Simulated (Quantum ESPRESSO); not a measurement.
# Bands of WS₂ along high-symmetry lines

Two layers of WS₂, with a = 3.159 Å in the plane. The bands below were taken from a PBE calculation by Quantum ESPRESSO (a plane-wave cutoff of 844 eV). Dots are the computed points. Zero is the top of the valence band.

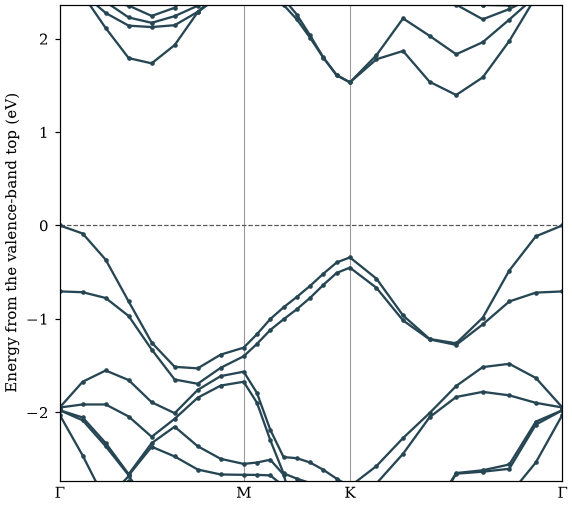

## Questions

1. Where on the path is the highest filled state?
2. Where does the lowest empty state lie?
3. Is the gap on this path direct, and how large is it?

## Answers

1. At Γ.
2. Between Γ and K (about 50 % of the way from Γ).
3. Indirect, 1.40 eV; the smallest vertical gap is 1.87 eV.

PBE as a rule gives too small a gap, so the measured one is probably larger. Spin–orbit coupling is left out.

Wall times in the study that this comes from, which may hold more runs than are used here (Quantum ESPRESSO's pw.x, PBE, WS2, 6 atoms, cutoff 62 Ry), all on 8 MPI ranks of Arm Neoverse V1, shared host:

| run | k-mesh | wall time |
| --- | --- | --- |
| SCF | 12×12×1 | 39 s |
| bands at fixed density | – | 14 s |

Each time is that of one step. Some steps read the files of earlier runs, which need not all be listed here.

[This study's Quantum ESPRESSO runs used version 7.5.]
